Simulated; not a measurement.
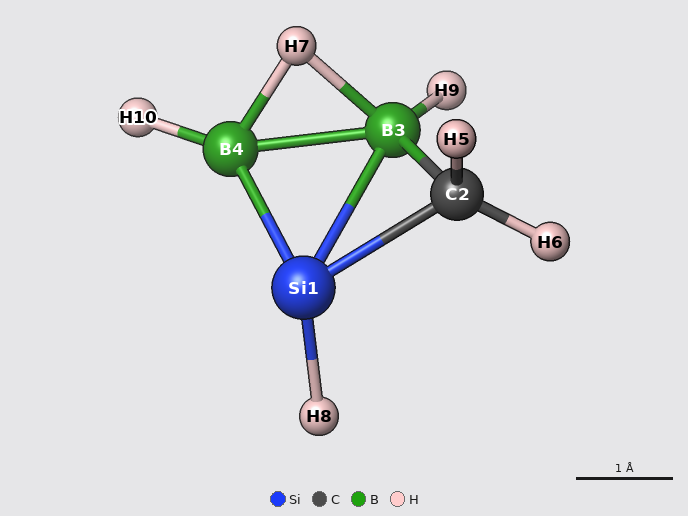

Orthographic view with a scale bar. Computed geometry: PBE-D4/def2-SVP optimisation. No frequency run is at hand to confirm it as a minimum.

Give an XYZ file in the frame of the picture: x to the right, y up, z towards the viewer, origin at the mean of the atomic positions.

```xyz
10
CH6B2Si
Si  -0.58  -1.11   0.52
C    1.02  -0.13   0.82
B    0.35   0.53  -0.46
B   -1.34   0.34  -0.50
H    1.02   0.44   1.76
H    2.00  -0.63   0.67
H   -0.65   1.41  -0.08
H   -0.42  -2.46  -0.16
H    0.92   0.95  -1.45
H   -2.31   0.67  -1.13
```

Run time: the calculation behind this (10 atoms in its input) took 14 s of wall time on 2 threads of Intel Xeon Platinum 8223CL. The host was shared, and the program was a development build.
